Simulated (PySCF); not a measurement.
```xyz
8
charge 0, multiplicity 1
C    -0.9158   -0.0871   -0.2793
C     0.4752    0.3288    0.0938
O     0.9207    1.4426    0.0218
O     1.2054   -0.7112    0.5274
H    -1.3938   -0.6055    0.5642
H    -1.4989    0.7943   -0.5664
H    -0.8757   -0.7996   -1.1168
H     2.0826   -0.3558    0.7380
```

Describe the molecule in this file.

Formula C₂H₄O₂. Its SMILES string is `CC(=O)O`. It has no ring. Among its groups: carboxylic acid. Coordination: 1 C tetrahedral; 1 C trigonal planar; 1 O bent.

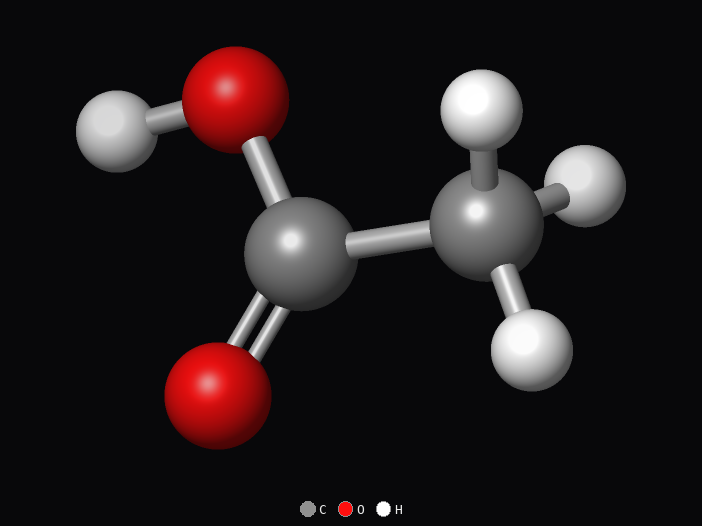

Source: calculation with PySCF.

Cost: the PySCF run behind this (8 atoms in its input) took 1.8 min of wall time on one thread (processor not recorded).
